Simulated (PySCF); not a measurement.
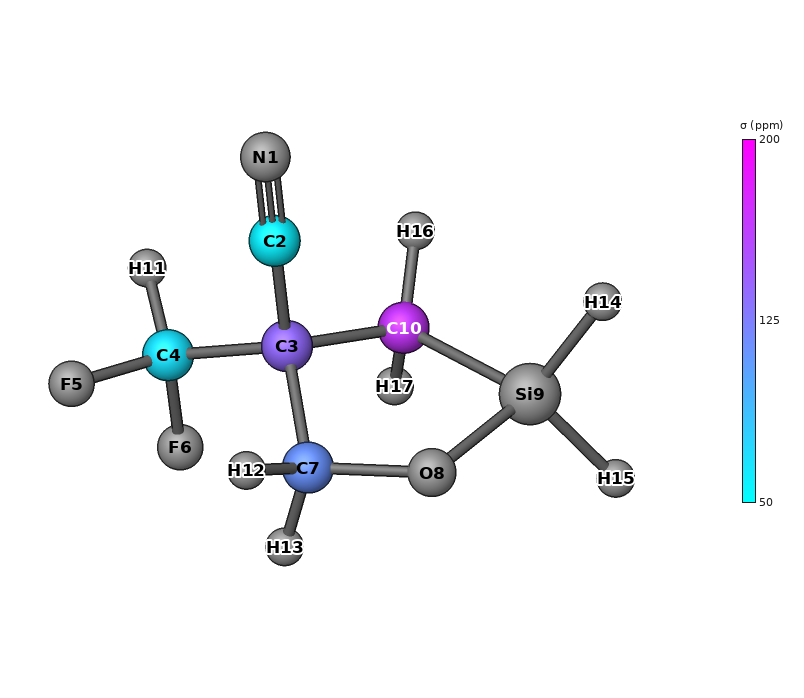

Atoms are coloured by their isotropic NMR shieldings (C only, the others grey). The geometry was computed by an optimisation with PBE0-D3(BJ)/def2-SVP. No frequency run is at hand to confirm it as a minimum. Method: GIAO PBE0/pcSseg-1 NMR shielding, non-relativistic, gas phase (PySCF 2.14.0).

Give the isotropic NMR shieldings of the C atoms atom by atom.

```csv
atom,σ (ppm)
C2,58.6
C3,137.2
C4,66.0
C7,113.0
C10,167.3
```

Cost: the PBE0/pcSseg-1 NMR shielding run behind this (17 atoms in its input) took 45 s on one thread of Arm Neoverse V1, with a peak memory of 1.1 GiB. The host was shared with other jobs, which can slow a run.
